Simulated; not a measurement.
Redistribution: CH3Br + C3H5F → CH4 + C3H4BrF

Species: CH3Br `CBr`, singlet; C3H5F (allyl fluoride) `C=CCF`, singlet; CH4 (methane) `C`, singlet; C3H4BrF `FC/C=C\Br`, singlet. The partners trade Br for H; both sit on C, so the bond types are kept.

Shapes, held fixed at every level: PBE0-D4/def2-TZVP. Flexible molecules stand in one conformer, not always the lowest. Programs: an electronic-structure code. Electronic energies: no zero-point or thermal term.

| level | kind | ΔE (kJ/mol) | less CCSD(T)/def2-TZVPP |
| --- | --- | --- | --- |
| HF/def2-TZVPP | Hartree–Fock | +4.7 | +16.2 |
| PBE-D4/def2-TZVPP | GGA | -18.3 | -6.8 |
| r2SCAN-D4/def2-TZVPP | meta-GGA | -17.3 | -5.8 |
| B3LYP-D4/def2-TZVPP | global hybrid | -13.0 | -1.5 |
| PBE0-D4/def2-TZVPP | global hybrid | -14.7 | -3.2 |
| wB97M-V/def2-TZVPP | range-separated hybrid | -11.2 | +0.3 |
| CCSD/def2-TZVPP | coupled cluster or CI | -8.6 | +2.9 |
| CCSD(T)/def2-TZVPP | coupled cluster or CI | -11.5 | 0.0 |

The highest level, CCSD(T)/def2-TZVPP, gives ΔE = -11.5 kJ/mol; the levels span -18.3 to +4.7. They disagree on the sign: 1 of 8 are positive. The column of differences is taken from that level and isn't an error. No measured value is set beside it here. Relativity is left out for Br. Outer-core shells of Br are correlated in most correlated rows, in sets that cover them unevenly.

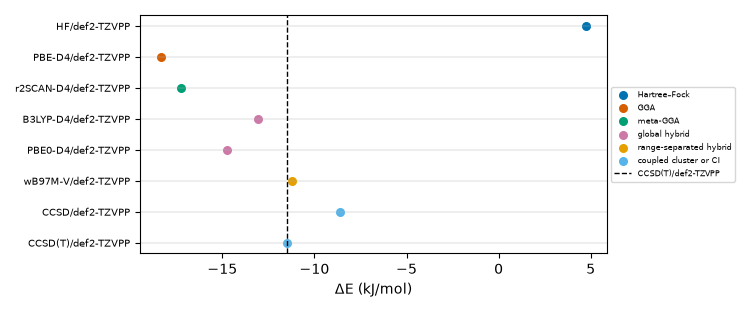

The values of the table, level by level.

Time and hardware: 27 timed runs behind this (inputs of 5 to 9 atoms) took 0.25 s to 3.1 min of wall time each (median 2.3 s), on 1 to 4 threads of AMD EPYC 9R45 (Zen 5) or Arm Neoverse V2 (where recorded). Some hosts were shared with other jobs. The program was a development build.
